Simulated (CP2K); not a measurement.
# CH4As (SMILES [CH2][AsH2]) at GFN1-xTB

Aim: the vertical doublet–quartet gap of CH4As at GFN1-xTB, from 2 runs. 

The results are computed with CP2K 2026.2.

1 further run of the same task is left out (set aside as unsound or not needed).

## 1. The molecule

CH4As has 6 atoms, charge 0, and is taken as a doublet. SMILES: `[CH2][AsH2]`. Geometry: a GFN2-xTB relaxation, a rough one for these elements and not checked as a minimum. This is one conformer, not always the lowest.

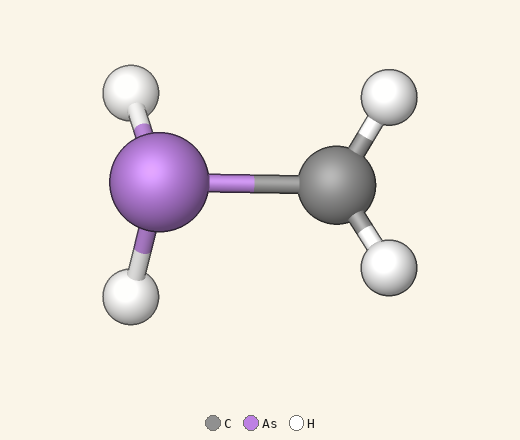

Viewed from a chosen angle; carbon grey, arsenic purple, hydrogen white.

## 2. The energy at GFN1-xTB

Contents of molecule.xyz:

```xyz
6

C     -0.154790    -0.847590     0.019690
As     0.571540     0.856690     0.335580
H     -0.764110    -1.306580     0.785600
H      0.411520    -1.556660    -0.568330
H      0.666700     1.280320    -1.099250
H     -0.730860     1.573820     0.526700
```

Contents of molecule.inp:

```
&global
    project molecule
    run_type ENERGY
    print_level MEDIUM
&end global
&force_eval
    method QUICKSTEP
    &dft
        multiplicity 2
        uks T
        &qs
            method XTB
            eps_default 1.0E-10
            &xtb
                gfn_type 1
                check_atomic_charges F
            &end xtb
        &end qs
        &poisson
            periodic NONE
            poisson_solver ANALYTIC
        &end poisson
        &scf
            scf_guess ATOMIC
            eps_scf 1.0E-07
            max_scf 100
            &diagonalization
                algorithm STANDARD
            &end diagonalization
            &mixing
                method BROYDEN_MIXING
                alpha 0.2
                nbuffer 8
            &end mixing
        &end scf
        &print
            &moments
                periodic F
                reference COM
                max_moment 1
            &end moments
            &mo ON
                energies T
                occupation_numbers T
                ndigits 6
                &each
                    qs_scf 0
                &end each
                add_last NUMERIC
            &end mo
            &hirshfeld OFF
            &end hirshfeld
        &end print
    &end dft
    &subsys
        &cell
            abc 11.4 13.1 11.9
            periodic NONE
        &end cell
        &topology
            coord_file_name molecule.xyz
            coord_file_format XYZ
            &center_coordinates
            &end center_coordinates
        &end topology
    &end subsys
&end force_eval
```

Started as:

```
$ OMP_NUM_THREADS=1 cp2k.psmp -i molecule.inp -o molecule.out
```

The program printed:

```text
CP2K| version string:                                       CP2K version 2026.2
[...]
 GLOBAL| Method name                                                        CP2K
[...]
 GLOBAL| Run type                                                         ENERGY
[...]
                             - Atoms:                                          6
[...]
                             - Spherical basis functions:                     21
[...]
 Number of electrons:                                                          7
[...]
     1 NoMix/Diag. 0.20E+00    0.0     0.55457756        -6.4365397318 -6.44E+00
[...]
    41 Broy./Diag. 0.20E+00    0.0     0.00000005        -6.5444724733  1.04E-08
  *** SCF run converged in    41 steps ***
[...]
 TB_DIPOLE| Moment [Debye]          0.29900176       0.47132601       0.17145947
 TB_DIPOLE| Derivative [a.u.]       0.00000000       0.00000000       0.00000000
[...]
 ENERGY| Total FORCE_EVAL ( QS ) energy [hartree]             -6.544472473272923
[...]
```

Wall time 0.62 s (1 thread of Arm Neoverse N1, shared host); peak memory 0.15 GiB.

## 3. The quartet, same level

molecule.xyz is that of step 2.

Contents of mol.inp:

```
&FORCE_EVAL
    METHOD QS
    &DFT
        CHARGE 0
        MULTIPLICITY 4
        SPIN_POLARIZED T
        &QS
            METHOD XTB
            EPS_DEFAULT 1.0E-10
            &XTB
                GFN_TYPE 1
                CHECK_ATOMIC_CHARGES F
            &END XTB
        &END QS
        # isolated system
        &POISSON
            PERIODIC NONE
            POISSON_SOLVER ANALYTIC
        &END POISSON
        &SCF
            SCF_GUESS ATOMIC
            EPS_SCF 1.0E-07
            MAX_SCF 50
            &OT ON
                MINIMIZER CG
                PRECONDITIONER FULL_ALL
            &END OT
            &OUTER_SCF
                EPS_SCF 1.0E-07
                MAX_SCF 5
            &END OUTER_SCF
        &END SCF
        &PRINT
            &MOMENTS
                PERIODIC F
                REFERENCE COM
                MAX_MOMENT 1
            &END MOMENTS
            &MO_CUBES
                NLUMO 5
                NHOMO -1
                WRITE_CUBE F
            &END MO_CUBES
            &HIRSHFELD OFF
            &END HIRSHFELD
        &END PRINT
    &END DFT
    &SUBSYS
        # box in angstrom
        &CELL
            ABC [angstrom] 11.4 13.1 11.9
            PERIODIC NONE
        &END CELL
        &TOPOLOGY
            COORD_FILE_NAME molecule.xyz
            COORD_FILE_FORMAT XYZ
            &CENTER_COORDINATES
            &END CENTER_COORDINATES
        &END TOPOLOGY
    &END SUBSYS
&END FORCE_EVAL

&GLOBAL
    PROJECT_NAME mol
    RUN_TYPE ENERGY
    PRINT_LEVEL MEDIUM
&END GLOBAL
```

Started as:

```
$ OMP_NUM_THREADS=1 cp2k.psmp mol.inp > mol.out
```

The program printed:

```text
CP2K| version string:                                       CP2K version 2026.2
[...]
 GLOBAL| Method name                                                        CP2K
[...]
 GLOBAL| Run type                                                         ENERGY
[...]
                             - Atoms:                                          6
[...]
                             - Spherical basis functions:                     21
[...]
 Number of electrons:                                                          8
[...]
     1 OT CG       0.15E+00    0.0     0.03094493        -6.2818438477 -6.28E+00
[...]
    16 OT CG       0.37E+00    0.0     0.00000005        -6.2946490883 -1.70E-12
  *** SCF run converged in    16 steps ***
[...]
 TB_DIPOLE| Moment [Debye]          0.05795648      -0.48948633       0.14271115
 TB_DIPOLE| Derivative [a.u.]       0.00000000       0.00000000       0.00000000
[...]
 ENERGY| Total FORCE_EVAL ( QS ) energy [hartree]             -6.294649088262076
[...]
```

Run time: 1 s. Hardware: 1 thread of Arm Neoverse N1, shared host; peak memory 0.15 GiB.

## 4. What came out

At GFN1-xTB:

| quantity | value |
| --- | --- |
| doublet: total energy | -6.54447 Eh |
| doublet: dipole moment (from atomic charges alone) | 0.58 D |
| doublet: HOMO energy (highest over α and β) | -9.61 eV |
| doublet: dispersion energy | -3.37 kJ/mol |
| quartet: total energy | -6.29465 Eh |
| quartet: dipole moment (from atomic charges alone) | 0.51 D |
| quartet: HOMO energy (highest over α and β) | -4.78 eV |
| quartet: dispersion energy | -3.37 kJ/mol |
| vertical energy of the quartet above the doublet | 6.798 eV |

What this shows: The method runs without spin polarisation, so open shells lack the exchange term that lowers high spin: such gaps come out too high and can have the wrong sign. At this shape the quartet lies 6.80 eV (157 kcal/mol) above the doublet. The dipole (doublet) comes from point charges on the atoms alone, without atomic dipoles, so it is partial. The dipole (quartet) comes from point charges on the atoms alone, without atomic dipoles, so it is partial.
